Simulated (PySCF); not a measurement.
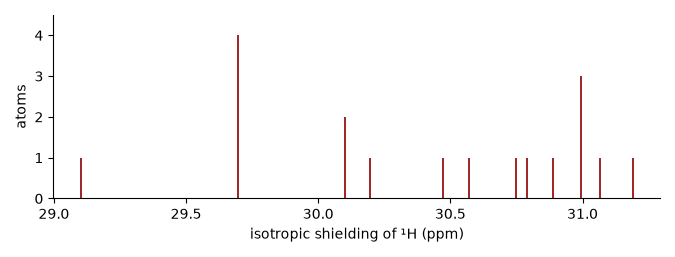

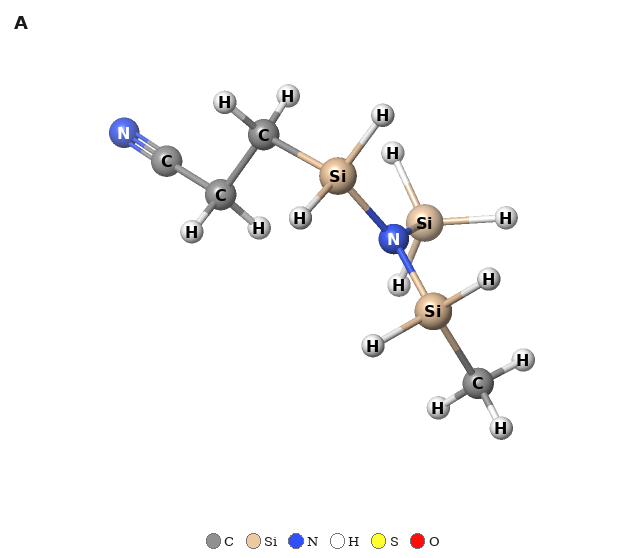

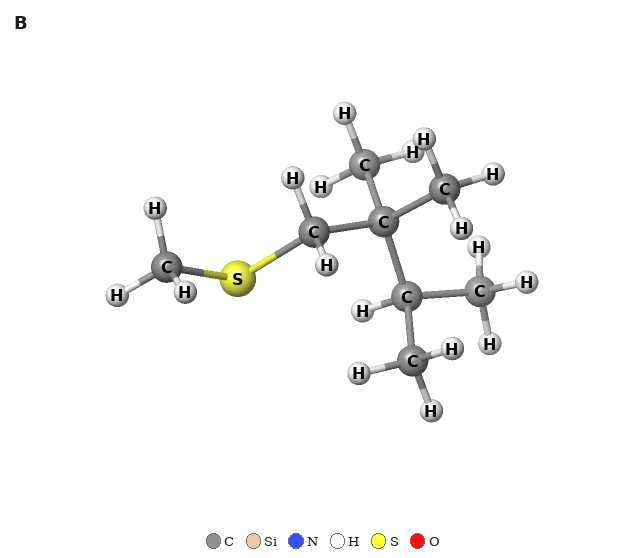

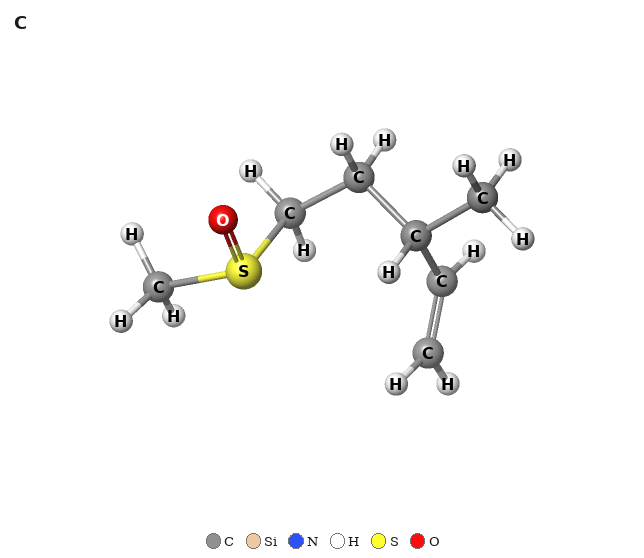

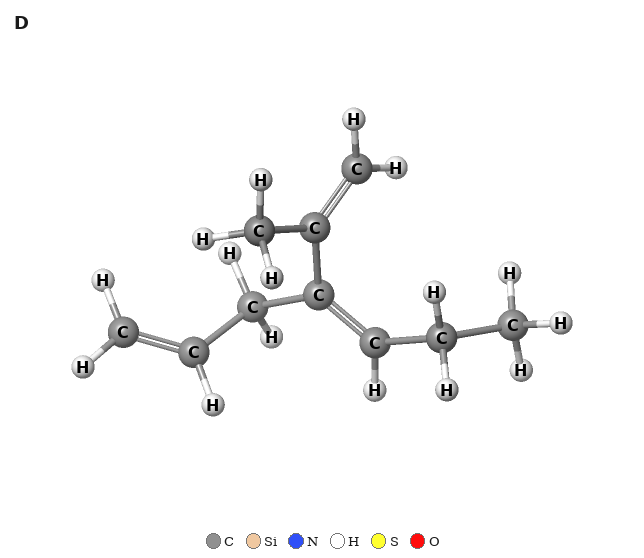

The sticks are computed shieldings of one of the molecules, for one fixed geometry (GFN2-xTB) with near-equal lines merged to their mean. Low shielding means a high chemical shift. Method: GIAO PBE0/pcSseg-1 NMR shielding, non-relativistic, gas phase (PySCF 2.14.0).

**Which molecule gives this pattern?**

B, `CSCC(C)(C)C(C)C`. Its 18 H atoms give lines at 29.10, 29.70 (4 atoms), 30.10 (2 atoms), 30.20, 30.47, 30.57, 30.75, 30.79, 30.89, 31.00 (3 atoms), 31.07, 31.19 ppm.

The geometry is semi-empirical. Around Si such bond lengths and angles can be off by a tenth of an ångström or more and by several degrees, and values that hang on the shape move with them.

Cost: 4 timed runs behind this (PBE0/pcSseg-1 NMR shielding; inputs of 23 to 27 atoms) took 91 s to 2.2 min of wall time each, on one thread of Intel Xeon or Intel Xeon at 2.7 GHz. The hosts were shared with other jobs.
